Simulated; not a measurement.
## Electronic structure of CH6BrGa in real space

Input file:

```
crystal:
  periodic: [false, false, false]
  atoms:
    - {symbol: Ga, position_ang: [-0.791157, -0.681244, -0.470589]}
    - {symbol: Br, position_ang: [1.023975, 0.860872, -2.173375]}
    - {symbol: H, position_ang: [-0.318189, -2.068031, -1.047190]}
    - {symbol: H, position_ang: [-2.084305, -0.006515, -1.063740]}
    - {symbol: H, position_ang: [1.675113, 1.424367, -1.039947]}
    - {symbol: C, position_ang: [0.015195, 0.022728, 1.192546]}
    - {symbol: H, position_ang: [-0.089134, 1.107203, 1.269223]}
    - {symbol: H, position_ang: [1.070148, -0.246165, 1.279938]}
    - {symbol: H, position_ang: [-0.501644, -0.413215, 2.053234]}
basis:
  gaussian: {orbitals: def2-TZVPP}
hamiltonian: {xc: pbe0, dispersion: d4}
output: {orbitals: {seedname: orbitals}}
```

Run with:

```sh
dft run in.yaml --threads 4 --pin off --events-out ev --progress --plain --max-ram 9574MiB
```

The product side of a reaction path; geometry: PBE0-D4/def2-TZVP.

Level of theory: RKS PBE0-D4/def2-TZVPP.

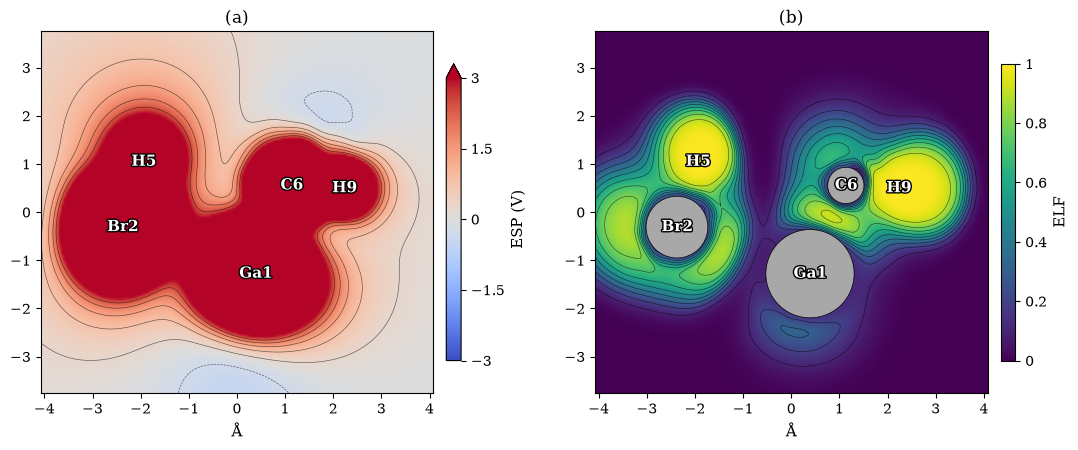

Figure 1. (a) molecular electrostatic potential; (b) ELF on the plane of atoms Ga1, C6 and H9. Grey discs cover the atomic cores in the ELF map.

Describe what can be read from this map.

Answer.
- The plane passes through Ga, Br, H and C nuclei.
- C–Ga (1.98 Å): the ELF peaks at about 0.90 in the valence shell of C, 0.7 Å from its nucleus, and is about 0.55 at the midpoint.
- Ga–Br (2.93 Å): the ELF peaks at about 0.85 in the valence shell of Br, 1.1 Å from its nucleus, and is about 0.40 at the midpoint.
- C–H (1.09 Å): the ELF climbs to about 1 towards the hydrogen, as it does in any bond to H: an ordinary covalent bond to hydrogen.
- Br–H (1.42 Å): the ELF climbs to about 1 towards the hydrogen.
- The ELF also peaks beside Br2, away from the bonds: lone-pair regions.
- In this plane, outside the dense part of the molecule, the potential is most negative (−0.5 V) near H3, which lies off the plane.

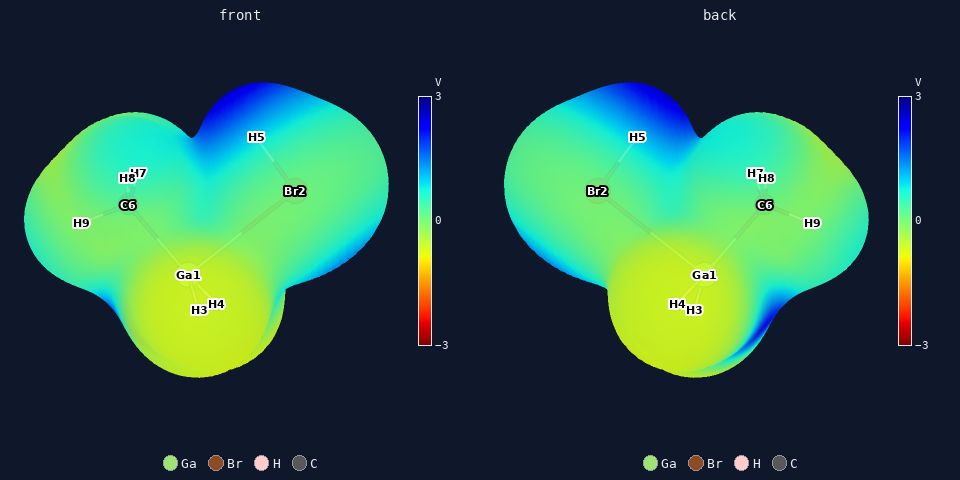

Figure 2. The molecular electrostatic potential painted on the density surface at 0.002 e/bohr³, seen from the front and from behind; red is negative and blue positive.

Where is the surface potential most negative and most positive?

Answer. The most negative region (about −0.7 V, or −16 kcal/mol for a unit charge) lies over H3 and H4, the most positive (about +2.5 V, or +58 kcal/mol for a unit charge) over H5.

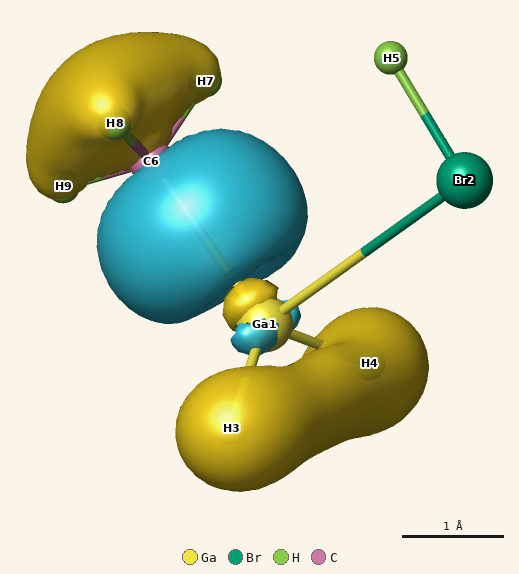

Figure 3. The HOMO at ±0.15 Å⁻³ᐟ² (yellow and cyan are the two phases), seen at a tilt.

What is the character of this orbital?

Answer. By Hirshfeld shares it lies mainly on C6 (about 40 %), Ga1 (about 30 %), H4 (about 10 %) and H3 (about 10 %). Its energy is −7.77 eV.

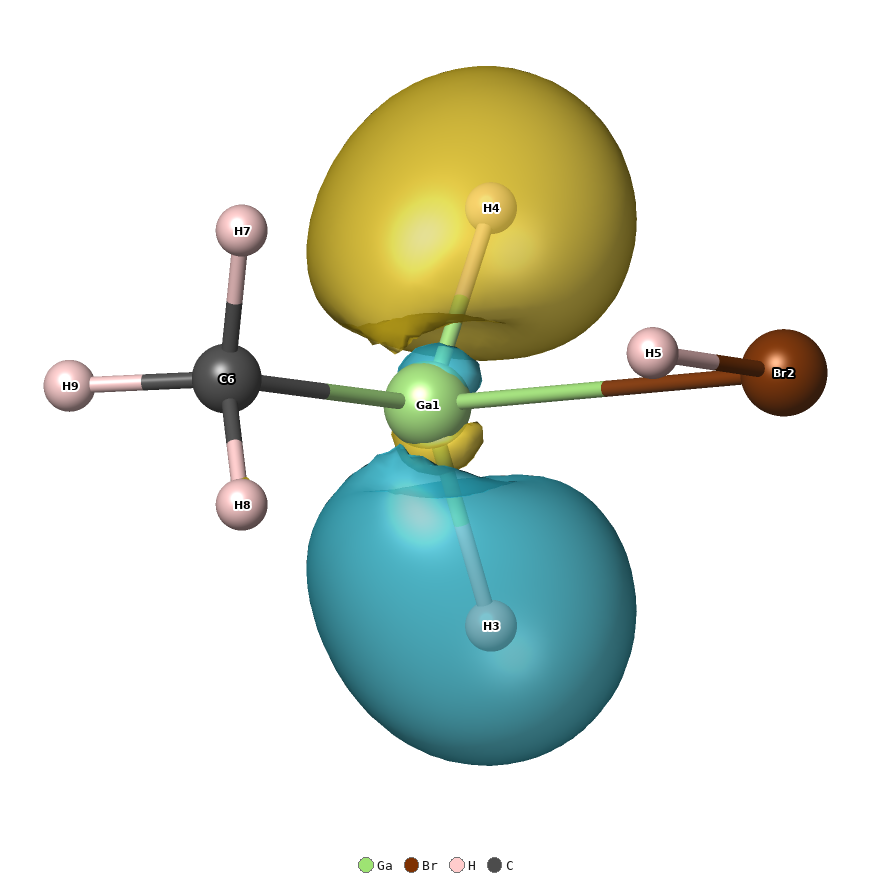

Figure 4. The HOMO−1 at ±0.15 Å⁻³ᐟ² (yellow and cyan are the two phases), seen from one side.

Describe this orbital and give its energy.

Answer. It lies mainly on Ga1 (about 35 %), H3 (about 30 %) and H4 (about 30 %). Its energy is −7.86 eV.

Run time: the PBE0-D4/def2-TZVPP run behind this (9 atoms in its input) took 2.4 s (wall time) on 4 threads of Arm Neoverse V2. The host was shared, and the program was a development build.
